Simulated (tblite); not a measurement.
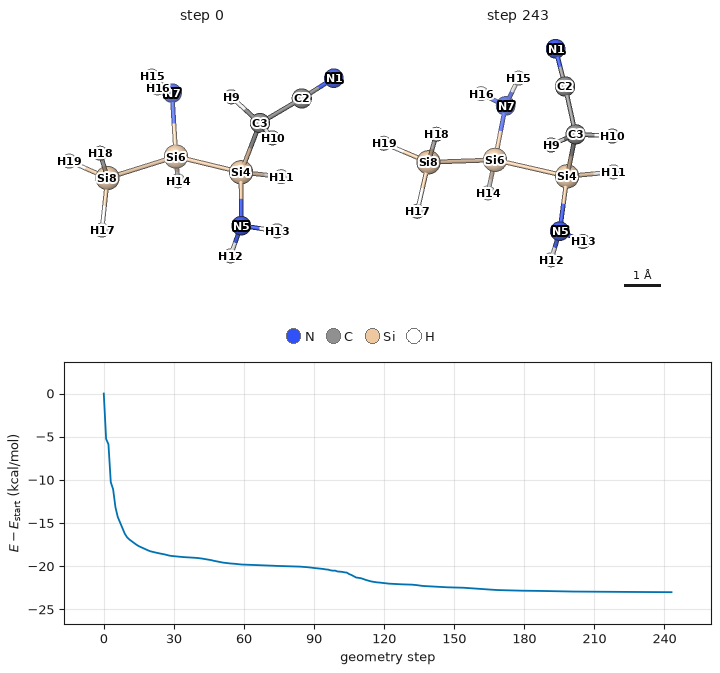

First and last geometry of a relaxation of C₂H₁₁N₃Si₃, with the history of the run. Style: ball-and-stick. Shown at a tilt.

All numbers below come from GFN2-xTB geometry optimisation, gas phase (tblite 0.8.0). 

Q: What do the curves and the structures tell?

A: It converged. The largest move after the best rigid fit is that of N1, 2.79 Å. Largest moves by element: N 2.79 Å, H 1.66 Å, C 1.54 Å, Si 0.54 Å. Near-neighbour distances that change, for instance: Si4–Si6 2.190 → 2.313 Å, Si6–Si8 2.228 → 2.333 Å, C3–Si4 1.861 → 1.937 Å, Si6–N7 1.796 → 1.730 Å. Bond angles that change, for instance: Si6–Si4–H11 106.6° → 121.4°, Si4–N5–H13 106.1° → 119.9°, Si6–N7–H16 108.1° → 118.9°. Among other motions, groups turn about C3–Si4 by about 65°, Si6–N7 by about 35°, Si4–Si6 by about 30°. Over 243 geometry steps the energy falls by 23.0 kcal/mol. The run took 2.1 s on 1 thread of Arm Neoverse V2 (shared host).

```json
{"step": "0", "E − E(0), kcal/mol": "0.00"}
{"step": "1", "E − E(0), kcal/mol": "-5.26"}
{"step": "2", "E − E(0), kcal/mol": "-5.87"}
{"step": "3", "E − E(0), kcal/mol": "-10.26"}
{"step": "4", "E − E(0), kcal/mol": "-11.08"}
{"step": "5", "E − E(0), kcal/mol": "-13.17"}
{"step": "6", "E − E(0), kcal/mol": "-14.30"}
{"step": "7", "E − E(0), kcal/mol": "-14.95"}
{"step": "8", "E − E(0), kcal/mol": "-15.59"}
{"step": "9", "E − E(0), kcal/mol": "-16.23"}
{"step": "10", "E − E(0), kcal/mol": "-16.65"}
{"step": "22", "E − E(0), kcal/mol": "-18.40"}
{"step": "35", "E − E(0), kcal/mol": "-18.95"}
{"step": "47", "E − E(0), kcal/mol": "-19.36"}
{"step": "59", "E − E(0), kcal/mol": "-19.79"}
{"step": "71", "E − E(0), kcal/mol": "-19.91"}
{"step": "84", "E − E(0), kcal/mol": "-20.04"}
{"step": "96", "E − E(0), kcal/mol": "-20.38"}
{"step": "108", "E − E(0), kcal/mol": "-21.30"}
{"step": "120", "E − E(0), kcal/mol": "-21.94"}
{"step": "133", "E − E(0), kcal/mol": "-22.15"}
{"step": "145", "E − E(0), kcal/mol": "-22.41"}
{"step": "157", "E − E(0), kcal/mol": "-22.54"}
{"step": "169", "E − E(0), kcal/mol": "-22.75"}
{"step": "182", "E − E(0), kcal/mol": "-22.83"}
{"step": "194", "E − E(0), kcal/mol": "-22.90"}
{"step": "206", "E − E(0), kcal/mol": "-22.93"}
{"step": "218", "E − E(0), kcal/mol": "-22.96"}
{"step": "231", "E − E(0), kcal/mol": "-22.98"}
{"step": "243", "E − E(0), kcal/mol": "-23.00"}
```
